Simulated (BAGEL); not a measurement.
# C3H2F4 (SMILES F/C=C/C(F)(F)F) at B3LYP/6-31G(d) (density fitting with cc-pvqz-jkfit, spherical functions)

Aim: the energy change on altering one bond length of C3H2F4 at B3LYP/6-31G* (density fitting with cc-pvqz-jkfit, spherical functions), from 2 runs. 

The results are computed with BAGEL 1.2.2.

## Step 1: The system as given

C3H2F4 has 9 atoms, charge 0, and is taken as a singlet. SMILES: `F/C=C/C(F)(F)F`. The shape is that of a PBE0-D4/def2-TZVP optimisation.

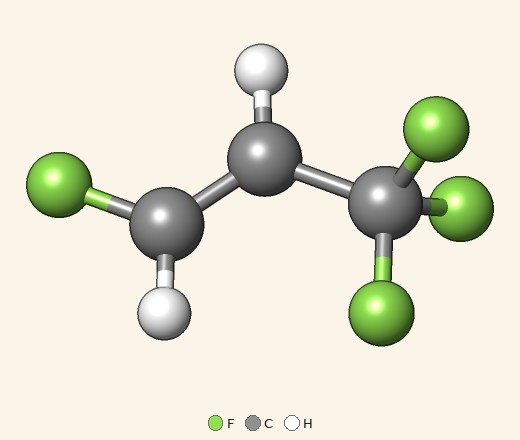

Viewed from a chosen angle; fluorine green, carbon grey, hydrogen white.

## Step 2: The energy at B3LYP/6-31G(d) (density fitting with cc-pvqz-jkfit, spherical functions)

input.json

```json
{ "bagel": [

{
  "title": "molecule",
  "basis": "6-31gs.json",
  "df_basis": "cc-pvqz-jkfit",
  "angstrom": true,
  "geometry": [
    { "atom": "F", "xyz": [       0.590290,      -2.058840,       1.419150 ] },
    { "atom": "C", "xyz": [       0.552520,      -1.156780,       0.448730 ] },
    { "atom": "C", "xyz": [      -0.245360,      -0.108770,       0.511630 ] },
    { "atom": "C", "xyz": [      -0.289000,       0.902920,      -0.574830 ] },
    { "atom": "F", "xyz": [      -1.519290,       1.000270,      -1.099280 ] },
    { "atom": "F", "xyz": [       0.030820,       2.122030,      -0.117010 ] },
    { "atom": "F", "xyz": [       0.551000,       0.620850,      -1.578300 ] },
    { "atom": "H", "xyz": [       1.230340,      -1.380110,      -0.366320 ] },
    { "atom": "H", "xyz": [      -0.901340,       0.058430,       1.356220 ] }
  ]
},

{ "title": "ks", "xc_func": "b3lyp" },

{ "title": "print", "file": "orbitals.molden", "orbitals": true }

]}
```

The basis set 6-31G* is read from a file made from the Basis Set Exchange's data (not shown).

Command:

```sh
$ BAGEL_NUM_THREADS=1 BAGEL input.json > input.out
```

The program printed:

```text
* using 1 threads per process

  ===============================================================
  ===============================================================

  *** Geometry ***

  { "atom" : "F", "xyz" : [      1.115486,     -3.890644,      2.681805 ] },
  { "atom" : "C", "xyz" : [      1.044111,     -2.185997,      0.847977 ] },
  { "atom" : "C", "xyz" : [     -0.463663,     -0.205546,      0.966841 ] },
  { "atom" : "C", "xyz" : [     -0.546131,      1.706272,     -1.086271 ] },
  { "atom" : "F", "xyz" : [     -2.871042,      1.890236,     -2.077338 ] },
  { "atom" : "F", "xyz" : [      0.058241,      4.010056,     -0.221117 ] },
  { "atom" : "F", "xyz" : [      1.041239,      1.173236,     -2.982555 ] },
  { "atom" : "H", "xyz" : [      2.325006,     -2.608030,     -0.692244 ] },
  { "atom" : "H", "xyz" : [     -1.703286,      0.110417,      2.562884 ] },

  Number of auxiliary basis functions:      844

  Since a DF basis is specified, we compute 2- and 3-index integrals:
    o Being stored without compression. Storage requirement is 0.070 GB

  Number of basis functions:      102
  Number of electrons      :       56

    * METHOD: MOLECULE                             1.38

  *** Kohn-Sham DFT ***

    * Removing 17995 points whose weight is below 1.00e-10
    * Grid points: 116159

  === Nuclear Repulsion ===
   319.6507434587

       - DIIS with orbital gradients will be used.

  === KS iteration (b3lyp / 6-31gs.json) ===
      0       -467.04703701          0.13158182           0.96
      1       -330.65936149          0.18845979           0.63
      2       -337.91899145          0.16713177           0.63
      3       -504.95570271          0.10073274           0.64
      4       -488.32723536          0.12338303           0.66
      5       -488.75494542          0.12607387           0.63
      6       -497.14890127          0.10839091           0.64
      7       -457.80051594          0.20875211           0.63
      8       -434.56429577          0.18712671           0.66
      9       -512.03096947          0.06271530           0.64
     10       -514.13818199          0.03319435           0.64
     11       -514.65499162          0.01643203           0.63
     12       -514.84657239          0.00209216           0.64
     13       -514.84798180          0.00172041           0.64
     14       -514.84980302          0.00034626           0.63
     15       -514.84989006          0.00006970           0.63
     16       -514.84989289          0.00003393           0.64
     17       -514.84989363          0.00001336           0.64
     18       -514.84989372          0.00000493           0.64
     19       -514.84989373          0.00000211           0.66
     20       -514.84989374          0.00000066           0.64
     21       -514.84989374          0.00000017           0.63
     22       -514.84989374          0.00000004           0.64
     23       -514.84989374          0.00000003           0.63
     24       -514.84989374          0.00000001           0.64
    * SCF iteration converged.

    * Permanent dipole moment:
           (   -0.136529,     0.364406,    -0.200640) a.u.

    * METHOD: KS                                  17.28

    * METHOD: PRINT                                0.04

  ===============================================================
```

Run time: 20 s. Hardware: 1 thread of AMD EPYC 7R43 (Zen 3), shared host; peak memory 0.59 GiB.

## Step 3: The distorted shape, same level

input.json

```json
{ "bagel": [

{
  "title": "molecule",
  "basis": "6-31gs.json",
  "df_basis": "cc-pvqz-jkfit",
  "angstrom": true,
  "geometry": [
    { "atom": "F", "xyz": [       0.251385,      -1.947177,       1.826669 ] },
    { "atom": "C", "xyz": [       0.213615,      -1.045117,       0.856249 ] },
    { "atom": "C", "xyz": [      -0.584265,       0.002893,       0.919149 ] },
    { "atom": "C", "xyz": [      -0.627905,       1.014583,      -0.167311 ] },
    { "atom": "F", "xyz": [      -1.858195,       1.111933,      -0.691761 ] },
    { "atom": "F", "xyz": [      -0.308085,       2.233693,       0.290509 ] },
    { "atom": "F", "xyz": [       0.212095,       0.732513,      -1.170781 ] },
    { "atom": "H", "xyz": [       1.230340,      -1.380110,      -0.366320 ] },
    { "atom": "H", "xyz": [      -1.240245,       0.170093,       1.763739 ] }
  ]
},

{ "title": "ks", "xc_func": "b3lyp" },

{ "title": "print", "file": "orbitals.molden", "orbitals": true }

]}
```

The basis set 6-31G* is read from a file made from the Basis Set Exchange's data (not shown).

Command:

```sh
$ BAGEL_NUM_THREADS=1 BAGEL input.json > input.out
```

The program printed:

```text
* using 1 threads per process

  ===============================================================
  ===============================================================

  *** Geometry ***

  { "atom" : "F", "xyz" : [      0.475049,     -3.679631,      3.451904 ] },
  { "atom" : "C", "xyz" : [      0.403674,     -1.974985,      1.618076 ] },
  { "atom" : "C", "xyz" : [     -1.104101,      0.005467,      1.736940 ] },
  { "atom" : "C", "xyz" : [     -1.186568,      1.917284,     -0.316172 ] },
  { "atom" : "F", "xyz" : [     -3.511480,      2.101249,     -1.307239 ] },
  { "atom" : "F", "xyz" : [     -0.582196,      4.221068,      0.548982 ] },
  { "atom" : "F", "xyz" : [      0.400801,      1.384249,     -2.212455 ] },
  { "atom" : "H", "xyz" : [      2.325006,     -2.608030,     -0.692244 ] },
  { "atom" : "H", "xyz" : [     -2.343723,      0.321429,      3.332984 ] },

  Number of auxiliary basis functions:      844

  Since a DF basis is specified, we compute 2- and 3-index integrals:
    o Being stored without compression. Storage requirement is 0.070 GB

  Number of basis functions:      102
  Number of electrons      :       56

    * METHOD: MOLECULE                             0.89

  *** Kohn-Sham DFT ***

    * Removing 17435 points whose weight is below 1.00e-10
    * Grid points: 116719

  === Nuclear Repulsion ===
   317.6229419499

       - DIIS with orbital gradients will be used.

  === KS iteration (b3lyp / 6-31gs.json) ===
      0       -467.45515477          0.13167172           0.76
      1       -334.01978504          0.19424074           0.73
      2       -339.27669263          0.16687976           0.67
      3       -488.98569863          0.14494690           0.69
      4       -494.20001738          0.11091377           0.70
      5       -489.55095950          0.13855787           0.69
      6       -498.01314563          0.10796726           0.71
      7       -490.46643953          0.11921521           0.67
      8       -429.80206588          0.19963119           0.68
      9       -509.17069126          0.06979315           0.73
     10       -505.22235850          0.08612746           0.70
     11       -514.41072528          0.02004267           0.69
     12       -514.64458572          0.01306124           0.69
     13       -514.73551759          0.00645470           0.72
     14       -514.76496017          0.00301637           0.70
     15       -514.77000281          0.00106703           0.68
     16       -514.77045914          0.00065037           0.70
     17       -514.77069147          0.00028467           0.70
     18       -514.77074500          0.00010406           0.69
     19       -514.77075105          0.00002209           0.71
     20       -514.77075115          0.00001897           0.72
     21       -514.77075137          0.00000834           0.72
     22       -514.77075140          0.00000244           0.69
     23       -514.77075141          0.00000071           0.70
     24       -514.77075141          0.00000065           0.69
     25       -514.77075141          0.00000015           0.70
     26       -514.77075141          0.00000013           0.70
     27       -514.77075141          0.00000004           0.69
     28       -514.77075141          0.00000002           0.71
     29       -514.77075141          0.00000001           0.69
     30       -514.77075141          0.00000001           0.71
    * SCF iteration converged.

    * Permanent dipole moment:
           (   -0.076964,     0.352914,    -0.281560) a.u.

    * METHOD: KS                                  22.82

    * METHOD: PRINT                                0.05

  ===============================================================
```

Wall time 24 s (1 thread of AMD EPYC 7R43 (Zen 3), shared host); peak memory 0.6 GiB.

## Step 4: Results

Level: B3LYP/6-31G* (density fitting with cc-pvqz-jkfit, spherical functions).

| quantity | value |
| --- | --- |
| first shape: total energy | -514.84989 Eh |
| first shape: dipole moment | 1.11 D |
| first shape: HOMO energy | -7.88 eV |
| first shape: LUMO energy | -0.33 eV |
| first shape: HOMO–LUMO gap | 7.54 eV |
| distorted shape: total energy | -514.77075 Eh |
| distorted shape: dipole moment | 1.16 D |
| distorted shape: HOMO energy | -7.99 eV |
| distorted shape: LUMO energy | -1.10 eV |
| distorted shape: HOMO–LUMO gap | 6.89 eV |
| energy change with the C2–H8 bond stretched from 1.083 to 1.625 Å | 2.154 eV |

In words: With the C2–H8 bond stretched from 1.083 to 1.625 Å the energy rises by 2.15 eV (208 kJ/mol). The first shape isn't relaxed at this level, so the change isn't measured from a minimum.
